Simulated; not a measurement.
# Stack of 1T-PtS2 under 2H-MoTe2, shifted by two thirds of the diagonal in a perpendicular field

Aim: how the stack of 1T-PtS2 under 2H-MoTe2, shifted by two thirds of the diagonal screens a field along its normal, and what the field does to its bands. A positive field points along +c.

Main program and level: unnamed code; plane-wave DFT, PBE-D3(BJ), built-in PAW.

### 1. Set-up

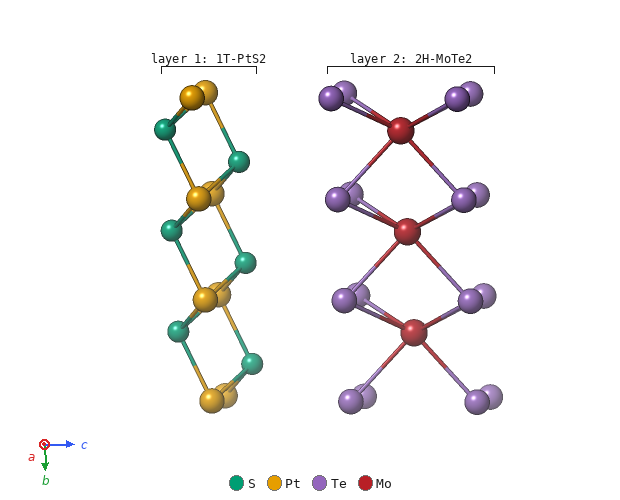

The starting structure, seen from the side, with the c axis across the page (sulfur teal, platinum orange, tellurium purple, molybdenum red). 1×3×1 cells are drawn. Bonds to atoms that aren't drawn are left out. Some periodic images of atoms are drawn too.

The cell holds 6 atoms: 2 S, 1 Pt, 2 Te and 1 Mo. Cell: a = 3.560 Å, b = 3.560 Å, c = 48.838 Å, α = 90.0°, β = 90.0°, γ = 120.0°. Regions: layer 1: 1T-PtS2, 3 atoms (2 S and 1 Pt); layer 2: 2H-MoTe2, 3 atoms (2 Te and 1 Mo). Vacuum lies along c.

### 2. Relaxation

The starting cell is a guess, so the in-plane lattice and the atoms are relaxed first, with the slab cut off from its images along the normal.

Contents of input.yaml:

```yaml
crystal:
  lattice:
    - [3.56, 0.0, 0.0]
    - [-1.78, 3.0830504375, 0.0]
    - [0.0, 0.0, 48.8381890223]
  atoms:
    - { symbol: S, position: [0.6666666667, 0.3333333333, 0.4084918053] }
    - { symbol: Pt, position: [0.0, 0.0, 0.4291117999] }
    - { symbol: S, position: [0.3333333333, 0.6666666667, 0.4497317946] }
    - { symbol: Te, position: [0.0, 0.0, 0.5142305006] }
    - { symbol: Mo, position: [0.6666666667, 0.3333333333, 0.5528693477] }
    - { symbol: Te, position: [0.0, 0.0, 0.5915081947] }
  periodic: [true, true, false]
kpoints:
  mp_grid: { grid: [12, 12, 1] }
hamiltonian:
  xc: pbe
  dispersion: d3bj
scf:
  occupations: { method: fermi_dirac, width: 0.05 }
  convergence: { dr2_threshold: 1.0e-09 }
relax:
  f_tol: 0.004
  max_steps: 90
  cell: {}
output:
  write_potential: true
  write_density: true
  volumetric_format: npy
```

Launch:

```bash
$ dft run input.yaml --threads 2 --pin off --max-ram 3072MiB --backend cpu --events-out ev --progress --plain --runs-dir out
```

Numbers of over 12 decimals in the logs are rounded to 6 here.

Output:

```text
Warning: relax.cell: scf.convergence.dr2_threshold = 1e-9 eV is looser than the 1.67291685436e-10 eV advised for a relaxation that steers and ends on the stress (1e-10 eV for each atom of the cell: 6, times the square of relax.cell.stress_2d_tol = 0.05 N/m over 18.9 Å (the atoms' height at the walk's start and 5 Å past either face), 2.640e-2 GPa, over a crystal's default 0.05). What an SCF threshold leaves in a stress goes as its square root, and in the free energy as the threshold itself, and one threshold admits the most on a small cell: [figures from the program's tests cut] Set scf.convergence.dr2_threshold to 1.67291685436e-10 eV or tighter. [rest of the remark cut]
Engine: dft, x86_64-unknown-linux-gnu
Pseudopotentials: kind: paw
Pseudopotential: S, paw, valence charge 6, recommended cutoff 420 eV (normal), S.paw
Pseudopotential: Pt, paw, valence charge 18, recommended cutoff 420 eV (normal), Pt.paw
Pseudopotential: Te, paw, valence charge 16, recommended cutoff 420 eV (normal), Te.paw
Pseudopotential: Mo, paw, valence charge 14, recommended cutoff 420 eV (normal), Mo.paw
Functional definition: PBE
  parameter kappa = 0.804
  parameter beta = 0.066725
  exchange = pbe_x(kappa = kappa, mu = beta*pi^2/3)
  correlation = pbe_c(beta = beta)
Crystal: 6 atoms, lattice volume = 536.031 Å³
Basis set: ecut = 420 eV, 10369 PW (Γ), exchange–correlation on 48×48×720 points (8 copies of the dense FFT grid, shifted against one another)
Bands: 46, of which v1, the nominal top of the filled ones, is band 38 counted from 1 (37 counted from 0)
Symmetry: 6 space group operations
Space group: P3m1 (ITA 156), of the structure as read, at distance tolerance 8.1e-5 Å
k-points: 19 of 144 (time reversal used)
Non-local potential: S, projectors of the file, l = 0: 2, l = 1: 2, l = 2: 2
Non-local potential: Pt, projectors of the file, l = 0: 3, l = 1: 2, l = 2: 2, l = 3: 1
Non-local potential: Te, projectors of the file, l = 0: 2, l = 1: 2, l = 2: 2, l = 3: 2
Non-local potential: Mo, projectors of the file, l = 0: 3, l = 1: 2, l = 2: 2, l = 3: 1
PAW form: soft (Blöchl's): semilocal exchange-correlation on the pseudo side does not see the compensation charge
PAW one-centre angular grid: S, 110 points (default); XC on 64 Gauss nodes
PAW one-centre angular grid: Pt, 590 points (default); XC on 64 Gauss nodes
PAW one-centre angular grid: Te, 590 points (default); XC on 64 Gauss nodes
PAW one-centre angular grid: Mo, 590 points (default); XC on 64 Gauss nodes
Initial density: superposition of atomic densities (neutral atoms: chi_scale 0, normalization atom), corrected by the library's trained network
Initial wavefunctions: pseudopotential atomic-orbital guess
Functional: x = pbe(κ = 0.804, μ = 0.219515), c = pbe(β = 0.066725)
SCF iter   1: F=—  HF=-33246.531505 eV  |F-HF|=—  |Δ(HF+E_count)|=         —  Δρ=2.43e-3  dr2=3.37e-1  ethr=1.77e-3  ⟨swp⟩=20.6  Hψ=6757  notcnv=0
preconditioner: auto → Resta (q_TF=auto, 1.970 Å⁻¹)  ε∞=2.5  [insulator: Δε(μ)=0.967 eV  Ē_g=8.183 eV  σ=0.050 eV  W_gap=1.00  n_scr=30 (ndim 8)  ℏωp=10.1 eV  f_vac=0.739  D(μ)=0.00/eV (n_scr^D=0)  ε∞_Penn≈2.5  vacuum switching on, ρ_ref=4.9e-3 e/Å³]
SCF iter   2: F=—  HF=-33246.600129 eV  |F-HF|=—  |Δ(HF+E_count)|=   6.86e-2  Δρ=4.50e-3  dr2=2.82e0  ethr=4.44e-4  ⟨swp⟩=4.8  Hψ=1619  notcnv=0  defer=22  recentre
preconditioner: auto → LDOS  [metal: Δε(μ)=0.087 eV  Ē_g=8.415 eV  σ=0.050 eV  W_gap=0.38  n_scr=30 (ndim 8)  ℏωp=10.1 eV  f_vac=0.739  D(μ)=2.41/eV (n_scr^D=14)  β→1.0]
SCF iter   3: F=—  HF=-33246.517509 eV  |F-HF|=—  |Δ(HF+E_count)|=   8.26e-2  Δρ=1.66e-3  dr2=1.58e-1  ethr=4.44e-4  ⟨swp⟩=4.0  Hψ=1478  notcnv=0  defer=29
SCF iter   4: F=—  HF=-33246.509904 eV  |F-HF|=—  |Δ(HF+E_count)|=   7.60e-3  Δρ=9.30e-4  dr2=6.98e-2  ethr=2.08e-4  ⟨swp⟩=3.2  Hψ=1303  notcnv=0  defer=23
SCF iter   5: F=—  HF=-33246.506260 eV  |F-HF|=—  |Δ(HF+E_count)|=   3.64e-3  Δρ=5.56e-4  dr2=6.42e-3  ethr=9.19e-5  ⟨swp⟩=3.1  Hψ=1200  notcnv=0  defer=23
SCF iter   6: F=—  HF=-33246.506064 eV  |F-HF|=—  |Δ(HF+E_count)|=   1.96e-4  Δρ=2.66e-4  dr2=7.39e-4  ethr=8.44e-6  ⟨swp⟩=2.9  Hψ=1352  notcnv=0  defer=23
SCF iter   7: F=—  HF=-33246.506524 eV  |F-HF|=—  |Δ(HF+E_count)|=   4.60e-4  Δρ=3.61e-4  dr2=1.68e-3  ethr=9.72e-7  ⟨swp⟩=3.1  Hψ=1862  notcnv=0  defer=23  recentre
SCF iter   8: F=—  HF=-33246.506128 eV  |F-HF|=—  |Δ(HF+E_count)|=   3.96e-4  Δρ=1.22e-4  dr2=4.12e-4  ethr=9.72e-7  ⟨swp⟩=3.5  Hψ=1791  notcnv=0  defer=23
SCF iter   9: F=—  HF=-33246.506084 eV  |F-HF|=—  |Δ(HF+E_count)|=   4.33e-5  Δρ=4.85e-5  dr2=1.20e-4  ethr=5.42e-7  ⟨swp⟩=2.4  Hψ=1285  notcnv=0  defer=21
SCF iter  10: F=—  HF=-33246.506078 eV  |F-HF|=—  |Δ(HF+E_count)|=   6.03e-6  Δρ=1.21e-5  dr2=1.31e-6  ethr=1.58e-7  ⟨swp⟩=2.7  Hψ=1341  notcnv=0  defer=21
SCF iter  11: F=—  HF=-33246.506180 eV  |F-HF|=—  |Δ(HF+E_count)|=   1.02e-4  Δρ=6.89e-6  dr2=3.57e-7  ethr=1.73e-9  ⟨swp⟩=3.7  Hψ=1961  notcnv=0  defer=21
SCF iter  12: F=—  HF=-33246.506180 eV  |F-HF|=—  |Δ(HF+E_count)|=   9.79e-8  Δρ=2.53e-6  dr2=5.67e-8  ethr=4.70e-10  ⟨swp⟩=2.8  Hψ=1668  notcnv=0  defer=21
SCF iter  13: F=—  HF=-33246.506180 eV  |F-HF|=—  |Δ(HF+E_count)|=   8.35e-9  Δρ=9.57e-7  dr2=2.76e-8  ethr=7.46e-11  ⟨swp⟩=3.4  Hψ=1833  notcnv=0  defer=21
SCF iter  14: F=—  HF=-33246.506180 eV  |F-HF|=—  |Δ(HF+E_count)|=   5.38e-9  Δρ=5.85e-7  dr2=3.78e-9  ethr=3.63e-11  ⟨swp⟩=2.5  Hψ=1069  notcnv=0  defer=21
SCF iter  15: F=—  HF=-33246.506180 eV  |F-HF|=—  |Δ(HF+E_count)|=   2.55e-9  Δρ=2.57e-7  dr2=1.13e-9  ethr=1.32e-12  ⟨swp⟩=12.6  Hψ=6729  notcnv=0
SCF iter  16: F=-33246.506180 eV  HF=-33246.506180 eV  |F-HF|=1.17e-9  |Δ(HF+E_count)|=  3.78e-10  Δρ=1.08e-7  dr2=1.24e-10  ethr=1.32e-12  ⟨swp⟩=10.2  Hψ=5444  notcnv=0
SCF 1 converged in 16 iterations: F = -33246.506180 eV  dr2 = 1.24e-10
  greatest PAW one-centre occupation: 1.000 electrons in one spin orbital (limit 2), on the Pt atom at site 1 (counted from 0), in its partial waves of l = 0
relax step   1: F+E_penalty+E_count = -33246.50618012 eV  Δ(F+E_penalty+E_count) = +0.000e0 eV  max|allowed force component| = 3.190e0 eV/Å  Δτ_max = 0.0000 Å  P = +6.897 N/m  Ω = 536.031 Å³  fix = [c, alpha, beta]  reactions: c +0.000 N/m  (16 SCF iters, accepted)
Crystal: 6 atoms, lattice volume = 534.721 Å³
Basis set: ecut = 420 eV, 10345 PW (Γ), exchange–correlation on 48×48×720 points (8 copies of the dense FFT grid, shifted against one another)
Initial density: handed on by an earlier stage of this run
Initial wavefunctions: those handed on with the density
[...]
SCF 3 converged in 15 iterations: F = -33247.272876 eV  dr2 = 6.42e-10
relax step   3: F+E_penalty+E_count = -33247.27287647 eV  Δ(F+E_penalty+E_count) = -5.805e-2 eV  max|allowed force component| = 5.020e-1 eV/Å  Δτ_max = 0.1923 Å  P = +1.470 N/m  Ω = 514.497 Å³  energy of the carried Pulay correction = +1.125e-3 eV  fix = [c, alpha, beta]  reactions: c +0.000 N/m  (15 SCF iters, accepted)
[...]
relax step   4: F+E_penalty+E_count = -33247.32103988 eV  Δ(F+E_penalty+E_count) = -4.816e-2 eV  max|allowed force component| = 4.567e-2 eV/Å  Δτ_max = 0.1335 Å  P = +0.055 N/m  Ω = 525.664 Å³  energy of the carried Pulay correction = +5.357e-4 eV  fix = [c, alpha, beta]  reactions: c +0.000 N/m  (13 SCF iters, accepted)
[...]
relax step   5: F+E_penalty+E_count = -33247.32144280 eV  Δ(F+E_penalty+E_count) = -4.029e-4 eV  max|allowed force component| = 3.918e-2 eV/Å  Δτ_max = 0.0359 Å  P = +0.066 N/m  Ω = 526.617 Å³  energy of the carried Pulay correction = +4.860e-4 eV  fix = [c, alpha, beta]  reactions: c +0.000 N/m  (13 SCF iters, accepted)
[...]
relax step   6: F+E_penalty+E_count = -33247.32166696 eV  Δ(F+E_penalty+E_count) = -2.242e-4 eV  max|allowed force component| = 7.630e-3 eV/Å  Δτ_max = 0.0114 Å  P = +0.043 N/m  Ω = 526.018 Å³  energy of the carried Pulay correction = +5.172e-4 eV  fix = [c, alpha, beta]  reactions: c +0.000 N/m  (13 SCF iters, accepted)
[...]
relax step   7: F+E_penalty+E_count = -33247.32166788 eV  Δ(F+E_penalty+E_count) = -9.199e-7 eV  max|allowed force component| = 4.691e-3 eV/Å  Δτ_max = 0.0006 Å  P = +0.021 N/m  Ω = 526.094 Å³  energy of the carried Pulay correction = +5.133e-4 eV  fix = [c, alpha, beta]  reactions: c +0.000 N/m  (8 SCF iters, accepted)
[...]
relax step   8: F+E_penalty+E_count = -33247.32166609 eV  Δ(F+E_penalty+E_count) = +1.785e-6 eV  max|allowed force component| = 4.982e-5 eV/Å  Δτ_max = 0.0004 Å  P = +0.000 N/m  Ω = 526.159 Å³  energy of the carried Pulay correction = +5.099e-4 eV  fix = [c, alpha, beta]  reactions: c +0.000 N/m  (7 SCF iters, accepted)
Initial wavefunctions: pseudopotential atomic-orbital guess (no wavefunctions were taken with the density)
iter 1 solved again at ethr=9.97e-8 eV; its pass at ethr=3.10e-3 eV (dr2=7.58e-5 eV) is discarded
SCF iter   1: F=—  HF=-33247.321165 eV  |F-HF|=—  |Δ(HF+E_count)|=         —  Δρ=1.52e-5  dr2=1.87e-7  ethr=9.97e-8  ⟨swp⟩=6.2  Hψ=10306  notcnv=0
preconditioner: auto → Resta (q_TF=auto, 1.976 Å⁻¹)  ε∞=2.6  [insulator: Δε(μ)=0.593 eV  Ē_g=8.030 eV  σ=0.050 eV  W_gap=0.99  n_scr=30 (ndim 8)  ℏωp=10.2 eV  f_vac=0.736  D(μ)=0.01/eV (n_scr^D=0)  ε∞_Penn≈2.6  vacuum switching on, ρ_ref=4.7e-3 e/Å³]
SCF iter   2: F=—  HF=-33247.321185 eV  |F-HF|=—  |Δ(HF+E_count)|=   1.99e-5  Δρ=7.57e-6  dr2=4.75e-8  ethr=2.45e-10  ⟨swp⟩=4.6  Hψ=2623  notcnv=0
SCF iter   3: F=—  HF=-33247.321185 eV  |F-HF|=—  |Δ(HF+E_count)|=   5.21e-8  Δρ=2.05e-6  dr2=1.69e-7  ethr=6.26e-11  ⟨swp⟩=2.9  Hψ=1806  notcnv=0  recentre
SCF iter   4: F=—  HF=-33247.321185 eV  |F-HF|=—  |Δ(HF+E_count)|=   1.12e-8  Δρ=9.21e-7  dr2=1.30e-8  ethr=6.26e-11  ⟨swp⟩=2.8  Hψ=1293  notcnv=0
SCF iter   5: F=—  HF=-33247.321185 eV  |F-HF|=—  |Δ(HF+E_count)|=  5.09e-11  Δρ=4.41e-7  dr2=2.01e-9  ethr=1.72e-11  ⟨swp⟩=2.6  Hψ=1345  notcnv=0
SCF iter   6: F=-33247.321185 eV  HF=-33247.321185 eV  |F-HF|=5.75e-10  |Δ(HF+E_count)|=  2.62e-10  Δρ=2.17e-7  dr2=3.24e-10  ethr=1.32e-12  ⟨swp⟩=17.3  Hψ=6929  notcnv=0
SCF 9 converged in 6 iterations: F = -33247.321185 eV  dr2 = 3.24e-10
relax step   9: F+E_penalty+E_count = -33247.32118458 eV  Δ(F+E_penalty+E_count) = +4.815e-4 eV  max|allowed force component| = 8.930e-5 eV/Å  Δτ_max = 0.0000 Å  P = -0.002 N/m  Ω = 526.159 Å³  fix = [c, alpha, beta]  reactions: c -0.000 N/m  stress off target by 1.95e-3 N/m on what of the cell is left free  SCF on the basis re-selected at this cell (its energy is not comparable with the rows above)  (6 SCF iters)
basis re-selected at this cell: Δ(F+E_penalty+E_count) = +4.815e-4 eV, ΔP = -0.002 N/m vs the last step (what re-selecting the basis moved, of the pressure what is left beyond the Pulay correction that the steps carried, after the strain that the cell walked since its last selection, with what the two solves' SCF thresholds leave and, on support functions, any second-order correction that the steps lacked; it is no m [...]
WARN: The output density's exchange-correlation potential varies sharply where the density is thin. Do not read a vacuum level from v_tot or v_xc, or from such a field of the output density. On a cell that repeats whose density bears no net charge and no dipole along the vacuum's axis use v_es (v_loc + v_h of the components); under efield.dipole_correction with no amplitude use v_es + v_field, which holds any externa [...]
SCF converged after 6 iterations
Free energy (F): -33247.321185 eV
Harris-Foulkes:  -33247.321185 eV  (|F-HF|=5.75e-10)
Internal energy: -33247.320990 eV  (E = F + TS)
E sigma→0 (E₀):  -33247.321087 eV
Entropy (-TS):   -0.000194 eV (-0.032 meV/atom)
Fermi energy:    -4.730012 eV
--- Per-component energies (eV) ---
  E_band       = -2172.299089
  E_kinetic    = 1654.791413
  E_local      = -417207.713084  (includes V_loc(G=0)·N_el)
  E_nonlocal   = -221.019779
  E_hartree    = 207860.258312
  E_xc         = -888.739123
  E_vxc        = -915.982462  (∫ρ·V_xc dr)
  E_paw        = -23180.866718  (= ΣΔE_a)
  E_vpaw       = -1202.888542  (= ΣTr[D̂ρ^β])
  E_aug_tail   = -0.000101  (compensation charges beyond the density's cutoff)
  E_ewald      = 198738.393839
  E_disp       = -2.425749  (pairwise vdW)
  E_smearing   = -0.000194  (= −TS)
  E_closure    = 0.000000  (closes the sum)
  Σ components = -33247.321185   (vs F -33247.321185, Δ=0.00e0)
--- Forces (eV/Å), atoms counted from 1 ---
  atom   1  S     -0.00000000     0.00000000    -0.00008623
  atom   2  Pt     0.00000000    -0.00000000     0.00004857
  atom   3  S     -0.00000000    -0.00000000     0.00008897
  atom   4  Te     0.00000000     0.00000000    -0.00006363
  atom   5  Mo     0.00000000     0.00000000    -0.00002722
  atom   6  Te     0.00000000    -0.00000000     0.00003760
  max |Σ_I F_I| component: 1.94e-6 eV/Å
--- 2D stress c σ (N/m, compression-positive) ---
       -0.001949       0.000000       0.000000
        0.000000      -0.001949       0.000000
        0.000000       0.000000      -0.000000
  P = ½ c Tr σ = -0.0019 N/m
--- Band table (eV; the first three rows and the last of 19) ---
  k-point 0: bands = [... 34 lower, -6.1362, -5.8687, -5.8687, -5.1635, -3.0008, -3.0008, -1.8871, -1.8871, ... 4 higher]
  k-point 1: bands = [... 34 lower, -6.2338, -5.9965, -5.7104, -5.1343, -3.4212, -3.1211, -2.2738, -2.1241, ... 4 higher]
  k-point 2: bands = [... 34 lower, -6.2999, -6.2955, -5.7120, -5.3018, -4.0965, -3.3471, -2.9516, -2.6887, ... 4 higher]
  k-point 18: bands = [... 34 lower, -6.9625, -6.8984, -6.7263, -5.0008, -4.1429, -4.1095, -3.8540, -2.9988, ... 4 higher]
  the weakly bound empty levels are not read free of the cell's end (no_gap_told)
--- Relaxed structure (8 steps of the walk, 8 accepted, 1 SCFs on fresh bases) ---
  F+E_penalty+E_count = -33247.32118458 eV   max|allowed force component| = 8.930e-5 eV/Å   (the final SCF, on the basis selected at the relaxed cell)
  cell:  # Å, volume = 526.1594 Å³
    - [3.527066, -1.218810854541219e-18, 0]
    - [-1.763533, 3.054529, 0]
    - [0, 0, 48.8381890223]
  atoms:
    - { symbol: S, position: [0.666667, 0.333333, 0.403537] }
    - { symbol: Pt, position: [-2.778483692092728e-17, -1.2335811384544111e-17, 0.429169] }
    - { symbol: S, position: [0.333333, 0.666667, 0.454729] }
    - { symbol: Te, position: [-2.858867316661423e-17, -1.233581138454445e-17, 0.515871] }
    - { symbol: Mo, position: [0.666667, 0.333333, 0.552806] }
    - { symbol: Te, position: [-2.6903680529746648e-17, -1.233581138454445e-17, 0.589830] }
```

Run time: 10 min. Hardware: 2 threads of Intel Xeon at 2.50GHz (Skylake/Cascade Lake), shared host; peak memory 0.97 GiB; 17 min of CPU time.

Step by step:

```
step  energy less that of the first step (eV)  largest force component (eV/Å)  volume (Å³)
   1                                   0.0000                          3.1902       536.03
   2                                  -0.7086                          1.1650       534.72
   3                                  -0.7667                          0.5020       514.50
   4                                  -0.8149                          0.0457       525.66
   5                                  -0.8153                          0.0392       526.62
   6                                  -0.8155                          0.0076       526.02
   7                                  -0.8155                          0.0047       526.09
   8                                  -0.8155                          0.0001       526.16
  9*                                  -0.8150                          0.0001       526.16
```

Relaxation steps marked * repeat the geometry before them on a plane-wave basis chosen anew for their cell, so energy and pressure can jump there.

Forces are held to the 6 operations that the run works with; a distortion that breaks them can't arise in this run.

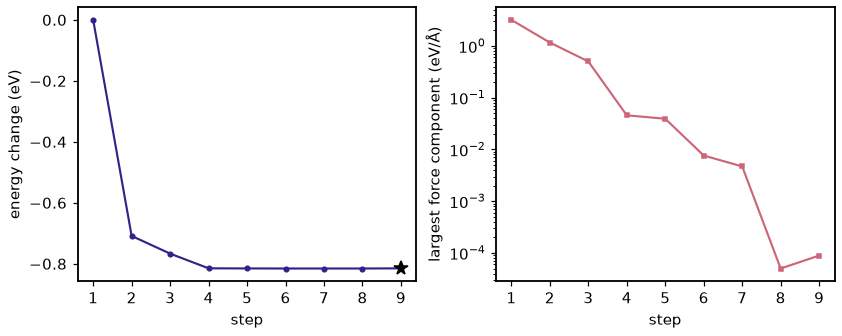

Energy and largest force along the relaxation. Stars mark steps on a basis chosen anew.

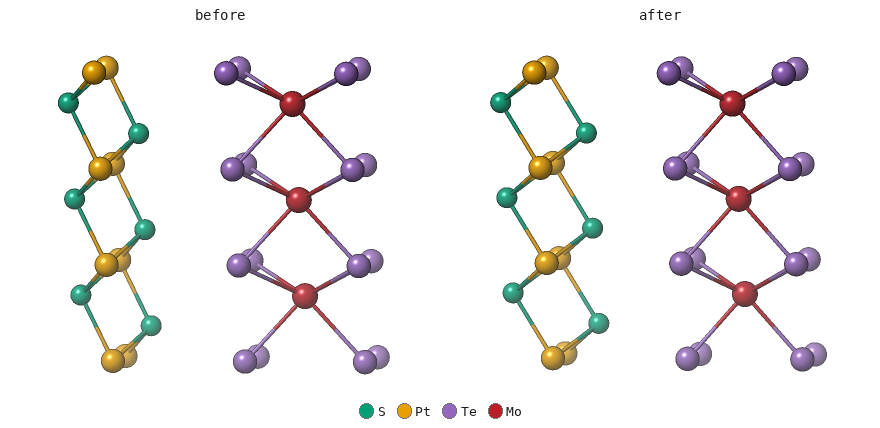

Before and after, at one scale. Bonds to atoms that aren't drawn are left out.

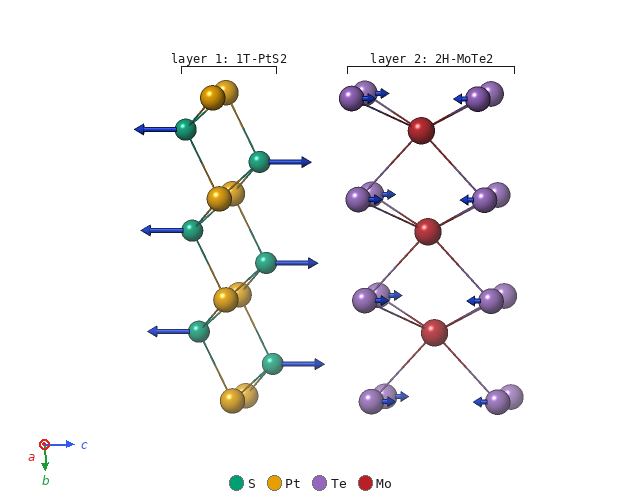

Displacements in the relaxation, exaggerated, measured against the changing cell; the longest in the cell stands for 0.24 Å. Bonds to atoms that aren't drawn are left out. 1×3×1 cells are drawn. Some periodic images of atoms are drawn too.

```
cell as run  before  after  change
      a (Å)   3.560  3.527  -0.9 %
      b (Å)   3.560  3.527  -0.9 %
```

The atoms that moved most (Å, along periodic axes as changes of fractional coordinates times the final cell, across vacuum about the mean position):

```
atom     dx     dy      dz  length
  S3  0.000  0.000   0.244   0.244
  S1  0.000  0.000  -0.242   0.242
 Te6  0.000  0.000  -0.082   0.082
 Te4  0.000  0.000   0.080   0.080
```

The relaxed structure:

```xyz
6
Lattice="3.5271 0.0000 0.0000 -1.7635 3.0545 0.0000 0.0000 0.0000 48.8382" Properties=species:S:1:pos:R:3
S     1.7635    1.0182   19.7080
Pt    0.0000    0.0000   20.9599
S     0.0000    2.0364   22.2081
Te    0.0000    0.0000   25.1942
Mo    1.7635    1.0182   26.9980
Te    0.0000    0.0000   28.8062
```

Numbers from this step:

- energy at zero smearing: -33247.3211 eV

The lattice constant a goes from 3.560 to 3.527 Å.

(Part 1 of 2 ends here.)

[Logs are printed without paths, hosts, clocks, repeated set-up lines and the standing remarks that a program may print on its own settings, such as how far it seeks lower states.]

[Hosts, paths, dates, database ids (printed as entryN), source tags and the programs' standing remarks are cut or masked in the printed files.]

[Maps of the electrostatic potential energy from the program leave out the sawtooth potential of an applied field or a dipole correction, so their vacuum need not be flat; planar profiles and work functions include it.]
